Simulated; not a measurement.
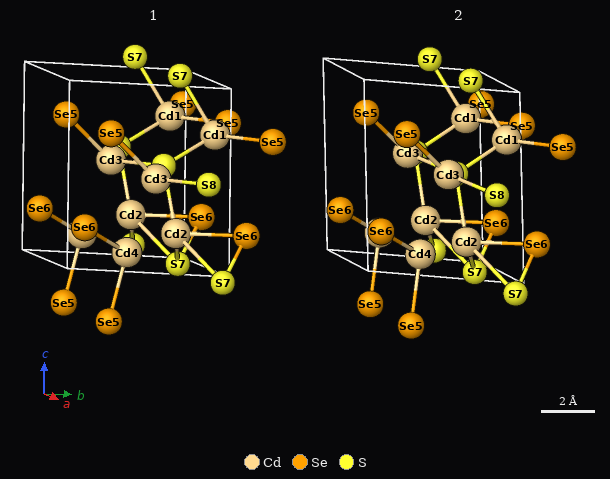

Two geometries of crystalline Cd2SeS (a generated structure, set up in P1) (coarse preliminary run), drawn at one scale. One is the start of a relaxation, the other its converged end. The picture is a ball-and-stick view of the cell of the calculation, repeated 2 × 1 × 1 with one cell outlined, seen slightly off an axis.

Level of theory: DFT PBE, scalar-relativistic, plane waves, PAW. (plane-wave cutoff 420 eV; k-point mesh 4 × 4 × 4; occupations gaussian; smearing width 0.1 eV; no spin polarisation; cell and atoms relaxed; force threshold 0.04 eV/Å; at most 70 steps)

Which geometry has the lower energy?

Answer. Structure 1 is the relaxed one. The largest move relative to the cell is that of Cd3, 0.35 Å along [3 −1 −3]. By element the largest moves are Cd 0.35 Å, Se 0.24 Å, S 0.20 Å. The volume changes by +2.6 %, with a 4.459 → 4.501 Å (+0.9 %), b 6.876 → 6.986 Å (+1.6 %), c 7.387 → 7.266 Å (−1.6 %), α 99.2° → 96.0°, β 93.5° → 91.0°, γ 98.1° → 94.5°. Among the contacts that change: Cd2–S7 3.274 → 3.182 Å, Cd3–S8 2.534 → 2.621 Å, Cd2–Cd4 2.776 → 2.842 Å, Cd4–Se5 2.769 → 2.725 Å. Bond angles that change, for instance: Se5–Cd3–S8 127.3° → 109.9°, Cd2–S8–Cd3 121.3° → 108.5°, Cd1–Se5–Cd4 85.9° → 95.2°. The space group stays P1 (No. 1). After 6 accepted moves (7 points after the start) the energy has fallen by 84.7 meV per cell of the calculation. Largest force component: 0.11 eV/Å at the start, 0.03 eV/Å at the end. Pressure: 0.13 GPa at the start and −0.06 GPa at the end. At 1 point the geometry stayed and the basis and grid were re-selected for the new cell (energy shift of 0.8 meV per cell of the calculation at most each time).

Run time: the PBE cell relaxation behind this (8 atoms in its input) needed 3.8 min of wall time on one thread of Intel Xeon 6975P-C (Granite Rapids), with a peak memory of 0.79 GiB. Launch command: `dft run input.yaml --threads 1 --pin off --max-ram 2560MiB --backend cpu --events-out ev --progress --plain --runs-dir out`. The host was shared, so the time is rough. The program was a development build.
